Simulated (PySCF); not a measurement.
# C2H9BNOSi−: NMR shifts and electronic excitations in gas and solvents, part 2 of 2

PySCF 2.14.0. Atoms count from 0.

## (5) Ultraviolet spectrum: CAM-B3LYP/def2-SVPD

The job: settings as JSON, then the geometry in Å.

```
{"job": {"kind": "uv", "xc": "CAM-B3LYP", "basis": "def2-SVPD", "dynamic": true, "nstates": 6, "ntriplets": 0}, "charge": -1, "multiplicity": 1}
C      1.987286    -1.183547    -0.146872
C      1.288439    -0.089565     0.181995
B      0.163616     0.661600    -0.712389
N      0.499164     2.135876    -0.867409
O     -1.187846     0.495408     0.018068
Si    -2.129144    -0.811201    -0.154260
H      2.727226    -1.656585     0.516073
H      1.842625    -1.662979    -1.124731
H      1.489787     0.322647     1.189801
H      0.077272     0.108240    -1.837614
H     -0.268692     2.595427    -1.358876
H      0.499401     2.567527     0.059705
H     -2.575946    -1.093575    -1.569308
H     -3.407038    -0.622958     0.631298
H     -1.555563    -2.113470     0.349886
```

With the program's defaults for keys left out, this is: TDDFT CAM-B3LYP/def2-SVPD, vertical, gas phase, core orbitals frozen in the response.

The log of the run:

```text
coarse grid: 12616 points
cycle   1  E = -525.4258971818  dE =  3.207e-01  |g| = 8.953e-01  |ddm| = 5.297e+00
cycle   2  E = -525.1906310931  dE =  2.353e-01  |g| = 1.432e+00  |ddm| = 6.621e+00
cycle   3  E = -525.6133563032  dE = -4.227e-01  |g| = 1.308e-01  |ddm| = 3.673e+00
cycle   4  E = -525.6162154172  dE = -2.859e-03  |g| = 6.799e-02  |ddm| = 4.391e-01
cycle   5  E = -525.6172231070  dE = -1.008e-03  |g| = 1.355e-02  |ddm| = 2.897e-01
cycle   6  E = -525.6172649721  dE = -4.187e-05  |g| = 3.279e-03  |ddm| = 3.658e-02
cycle   7  E = -525.6172683652  dE = -3.393e-06  |g| = 9.173e-04  |ddm| = 1.689e-02
final grid: 116104 points
cycle   8  E = -525.6975922600  dE = -3.027e-05  |g| = 3.691e-03  |ddm| = 9.076e-02
cycle   9  E = -525.6975920540  dE =  2.060e-07  |g| = 4.013e-03  |ddm| = 2.814e-02
cycle  10  E = -525.6975955364  dE = -3.482e-06  |g| = 4.196e-04  |ddm| = 1.391e-02
cycle  11  E = -525.6975955691  dE = -3.274e-08  |g| = 2.208e-04  |ddm| = 1.448e-03
cycle  12  E = -525.6975955790  dE = -9.867e-09  |g| = 6.687e-05  |ddm| = 5.666e-04
cycle  13  E = -525.6975955799  dE = -9.522e-10  |g| = 1.554e-05  |ddm| = 1.556e-04
converged SCF energy = -525.6975955799

Static polarisability (au): isotropic 92.463, principal 83.224 92.947 101.217

Singlet excitations
state   eV       nm        f      main configurations
  1   5.4945    225.7   0.03303   H->L+1 0.73
  2   5.9982    206.7   0.01017   H-1->L+3 0.34, H-1->L 0.13, H-1->L+5 0.12
  3   6.2106    199.6   0.01579   H-1->L+1 0.58, H-1->L 0.09, H->L 0.09
  4   6.2941    197.0   0.03093   H->L 0.33, H-1->L+5 0.12, H-1->L+3 0.10
  5   6.3498    195.3   0.01887   H-2->L+2 0.34, H->L+2 0.16, H-2->L+1 0.12
  6   6.5728    188.6   0.05252   H->L+3 0.49, H->L+5 0.18, H-1->L+1 0.09
```

Wall time 88 s (1 thread, shared host).

Frontier orbitals and where they lie:

| orbital | eV | atoms |
| --- | --- | --- |
| HOMO−3 | -4.83 | O4 34 %, B2 16 %, N3 11 % |
| HOMO−2 | -4.32 | C0 38 %, C1 33 %, O4 5 % |
| HOMO−1 | -3.98 | O4 20 %, B2 20 %, C1 16 % |
| HOMO | -3.60 | N3 54 %, O4 12 %, B2 8 % |
| LUMO | 4.69 | Si5 54 %, H13 13 %, H14 11 % |
| LUMO+1 | 4.99 | B2 40 %, Si5 10 %, H10 9 % |
| LUMO+2 | 5.35 | C0 38 %, H6 26 %, H7 13 % |

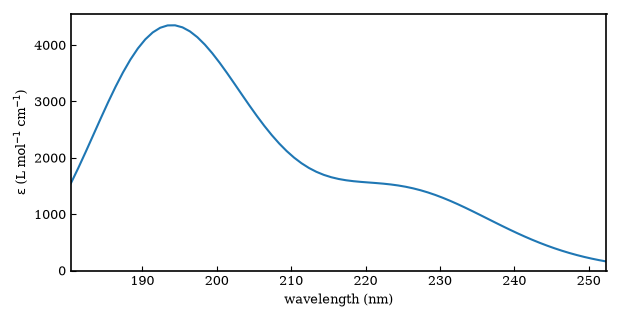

Absorption spectrum: each of the 6 states is a Gaussian band of 0.4 eV half-width at 1/e. Beyond the last state computed it falls off for lack of states.

Ground-state properties from the same run:

```csv
property,computed
polarisability (Å³),13.70
HOMO–LUMO gap (eV),8.29
−ε(HOMO) (eV),3.60
C6 with itself (au),3032
```

## (6) Excited states and response: CAM-B3LYP/def2-SVPD in benzene

Settings changed since step 5:

```diff
@@ -1,2 +1,2 @@
-{"job": {"kind": "uv", "xc": "CAM-B3LYP", "basis": "def2-SVPD", "dynamic": true, "nstates": 6, "ntriplets": 0}, "charge": -1, "multiplicity": 1}
+{"job": {"kind": "uv", "xc": "CAM-B3LYP", "basis": "def2-SVPD", "solvent": "benzene", "nstates": 6, "ntriplets": 0}, "charge": -1, "multiplicity": 1}
 C      1.987286    -1.183547    -0.146872
```

With the program's defaults for keys left out, this is: TDDFT CAM-B3LYP/def2-SVPD, vertical, IEF-PCM benzene (non-equilibrium linear response), core orbitals frozen in the response.

The log of the run:

```text
coarse grid: 12616 points
cycle   1  E = -525.4813569289  dE =  2.655e-01  |g| = 8.802e-01  |ddm| = 5.301e+00
cycle   2  E = -525.2889806297  dE =  1.924e-01  |g| = 1.352e+00  |ddm| = 5.823e+00
cycle   3  E = -525.6590537757  dE = -3.701e-01  |g| = 1.217e-01  |ddm| = 3.009e+00
cycle   4  E = -525.6615681748  dE = -2.514e-03  |g| = 6.086e-02  |ddm| = 3.698e-01
cycle   5  E = -525.6623786057  dE = -8.104e-04  |g| = 1.252e-02  |ddm| = 2.702e-01
cycle   6  E = -525.6624144520  dE = -3.585e-05  |g| = 2.948e-03  |ddm| = 2.818e-02
cycle   7  E = -525.6624173386  dE = -2.887e-06  |g| = 7.289e-04  |ddm| = 1.946e-02
final grid: 116104 points
cycle   8  E = -525.7427113407  dE = -3.043e-05  |g| = 3.614e-03  |ddm| = 9.020e-02
cycle   9  E = -525.7427112853  dE =  5.537e-08  |g| = 3.865e-03  |ddm| = 2.690e-02
cycle  10  E = -525.7427144917  dE = -3.206e-06  |g| = 4.140e-04  |ddm| = 1.310e-02
cycle  11  E = -525.7427145238  dE = -3.211e-08  |g| = 2.140e-04  |ddm| = 1.406e-03
cycle  12  E = -525.7427145332  dE = -9.418e-09  |g| = 6.390e-05  |ddm| = 5.607e-04
cycle  13  E = -525.7427145341  dE = -8.774e-10  |g| = 1.522e-05  |ddm| = 1.405e-04
converged SCF energy = -525.7427145341

Static polarisability (au): isotropic 103.640, principal 94.341 102.868 113.713

Singlet excitations
state   eV       nm        f      main configurations
  1   5.8709    211.2   0.04478   H->L+1 0.65, H->L+2 0.09
  2   6.1008    203.2   0.01324   H-1->L+2 0.41, H->L+2 0.16, H-1->L+5 0.09
  3   6.4672    191.7   0.00453   H-1->L+1 0.54, H->L+1 0.13
  4   6.6559    186.3   0.13720   H->L 0.37, H-1->L 0.10, H-2->L+3 0.09
  5   6.7037    184.9   0.05420   H-2->L+3 0.26, H->L+2 0.18, H-2->L+1 0.12
  6   6.8011    182.3   0.03851   H->L+2 0.28, H-1->L 0.21, H->L+5 0.13
```

Run time: 81 s. Hardware: 1 thread, shared host.

Key values: HOMO -5.98 eV, LUMO 2.91 eV; lowest singlet 5.87 eV.

## (7) Ultraviolet spectrum: CAM-B3LYP/def2-SVPD in methanol

Settings changed since step 6:

```diff
@@ -1,2 +1,2 @@
-{"job": {"kind": "uv", "xc": "CAM-B3LYP", "basis": "def2-SVPD", "solvent": "benzene", "nstates": 6, "ntriplets": 0}, "charge": -1, "multiplicity": 1}
+{"job": {"kind": "uv", "xc": "CAM-B3LYP", "basis": "def2-SVPD", "solvent": "methanol", "nstates": 6, "ntriplets": 0}, "charge": -1, "multiplicity": 1}
 C      1.987286    -1.183547    -0.146872
```

Level: TDDFT CAM-B3LYP/def2-SVPD, vertical, IEF-PCM methanol (non-equilibrium linear response), core orbitals frozen in the response.

The log of the run:

```text
coarse grid: 12616 points
cycle   1  E = -525.5270815940  dE =  2.200e-01  |g| = 8.664e-01  |ddm| = 5.306e+00
cycle   2  E = -525.3659648020  dE =  1.611e-01  |g| = 1.288e+00  |ddm| = 5.459e+00
cycle   3  E = -525.6964448536  dE = -3.305e-01  |g| = 1.138e-01  |ddm| = 2.682e+00
cycle   4  E = -525.6986873837  dE = -2.243e-03  |g| = 5.565e-02  |ddm| = 3.078e-01
cycle   5  E = -525.6993739446  dE = -6.866e-04  |g| = 1.183e-02  |ddm| = 2.808e-01
cycle   6  E = -525.6994069364  dE = -3.299e-05  |g| = 2.807e-03  |ddm| = 2.486e-02
cycle   7  E = -525.6994099237  dE = -2.987e-06  |g| = 6.448e-04  |ddm| = 2.912e-02
final grid: 116104 points
cycle   8  E = -525.7796666920  dE = -3.068e-05  |g| = 3.555e-03  |ddm| = 9.046e-02
cycle   9  E = -525.7796667865  dE = -9.450e-08  |g| = 3.736e-03  |ddm| = 2.594e-02
cycle  10  E = -525.7796697709  dE = -2.984e-06  |g| = 4.141e-04  |ddm| = 1.292e-02
cycle  11  E = -525.7796698042  dE = -3.324e-08  |g| = 2.088e-04  |ddm| = 1.333e-03
cycle  12  E = -525.7796698136  dE = -9.434e-09  |g| = 6.284e-05  |ddm| = 5.718e-04
cycle  13  E = -525.7796698145  dE = -8.790e-10  |g| = 1.613e-05  |ddm| = 1.556e-04
converged SCF energy = -525.7796698145

Static polarisability (au): isotropic 121.820, principal 114.165 117.422 133.871

Singlet excitations
state   eV       nm        f      main configurations
  1   6.1670    201.0   0.00286   H-1->L+2 0.37, H-1->L+1 0.16, H->L 0.12
  2   6.2451    198.5   0.05122   H->L 0.53, H->L+2 0.16, H-1->L 0.09
  3   6.6734    185.8   0.01032   H-1->L 0.52, H->L 0.15
  4   6.9032    179.6   0.16714   H->L+1 0.30, H->L+2 0.26, H-1->L 0.14
  5   7.0062    177.0   0.08664   H-2->L 0.33, H-2->L+3 0.23, H->L+3 0.19
  6   7.1507    173.4   0.02725   H->L+4 0.19, H-1->L+1 0.18, H->L+2 0.16
```

It took 80 s on 1 thread, shared host.

This run: HOMO -7.82 eV, LUMO 1.49 eV; lowest singlet 6.17 eV.

## (8) Run by run: NMR shifts

Shifts (ppm) of some atoms, chosen among heavy atoms and hydrogens apart, means over like atoms, with basis size and wall time:

```
                      run     C1     C0    H6    H10    N3    O4    Si5  functions  time
 PBE0/pcSseg-1 in benzene  172.5  119.1  5.10  -0.79  42.8  60.1  -61.2        154  54 s
PBE0/pcSseg-1 in methanol  171.2  122.9  5.38  -0.49  41.9  63.0  -58.3        154  44 s
```

The continuum's effect on the ground state:

| solvent | ε | polarisation energy (Eh) |
| --- | --- | --- |
| benzene | 2.27 | -0.0470 |
| methanol | 32.61 | -0.0873 |

## (9) Side by side: electronic excitations

Excitations and ground-state properties, with basis size and wall time:

```
                            run  lowest singlet (eV)  brightest (eV)      f  gap (eV)  α (Å³)  functions  time
            CAM-B3LYP/def2-SVPD                 5.49            6.57  0.053      8.29   13.70        199  88 s
 CAM-B3LYP/def2-SVPD in benzene                 5.87            6.66  0.137      8.89   15.36        199  81 s
CAM-B3LYP/def2-SVPD in methanol                 6.17            6.90  0.167      9.31   18.05        199  80 s
```

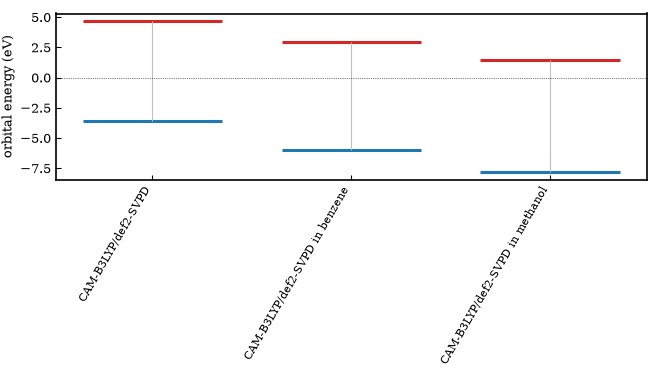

HOMO (blue) and LUMO (red) run by run.

The continuum's effect on the ground state:

```
 solvent      ε  polarisation energy (Eh)
 benzene   2.27                   -0.0458
methanol  32.61                   -0.0855
```

## (10) Outcome

The summary covers parts 1 to 2.

| quantity | value |
| --- | --- |
| point group | C1 |
| rotational constants (main isotopes) | 3.44, 1.88, 1.32 GHz |
| ¹³C shifts against TMS (PBE0/pcSseg-1, benzene) | 172.5, 119.1 ppm |
| ¹H shifts against TMS (PBE0/pcSseg-1, benzene, means over atoms taken as alike) | 6.27, 5.10, 5.01, 4.59, 2.77, -0.79 ppm |
| ¹¹B shifts against BF3·OEt2 (PBE0/pcSseg-1, benzene) | -1.7 ppm |
| ¹⁵N shifts against NH3 (PBE0/pcSseg-1, benzene) | 42.8 ppm |
| ¹⁷O shifts against H2O (PBE0/pcSseg-1, benzene) | 60.1 ppm |
| ²⁹Si shifts against TMS (PBE0/pcSseg-1, benzene) | -61.2 ppm |
| lowest singlet (CAM-B3LYP/def2-SVPD) | 5.49 eV (226 nm), f = 0.033 |
| brightest single state of those computed | state 6, 6.57 eV, f = 0.053 |
| range of the shift of C0 | 119.1 to 122.9 ppm |
| range of the lowest singlet | 5.49 to 6.17 eV |

The optimisation took 18 steps and gained 0.248 eV; among the close pairs (by a distance rule), O4–Si5 changed most, from 1.551 to 1.620 Å. No frequency check was run at this level, so the end point may be a saddle. At PBE0/pcSseg-1: Shielding is most anisotropic at C1 (span 284 ppm, paramagnetic term -247 ppm). The first singlet state (HOMO→LUMO+1 0.73) lies at 5.49 eV and is weak; of the 6 states computed, the strongest absorption comes from state 6 at 6.57 eV (the last computed, so partners may be missing). The lowest singlet lies above −ε(HOMO); no detachment energy was computed, so the anion's states may not be bound. Across the 2 runs the shift of C0 moves most, between 119.1 (PBE0/pcSseg-1 in benzene) and 122.9 ppm (PBE0/pcSseg-1 in methanol). The continuum holds electrostatics alone: no hydrogen bonds to the solvent, and the gas-phase geometry is kept. The lowest singlet runs from 5.49 eV (CAM-B3LYP/def2-SVPD) to 6.17 eV (CAM-B3LYP/def2-SVPD in methanol), while the orbital gap spans 8.29 to 9.31 eV. The lowest state need not be the same one in every run.
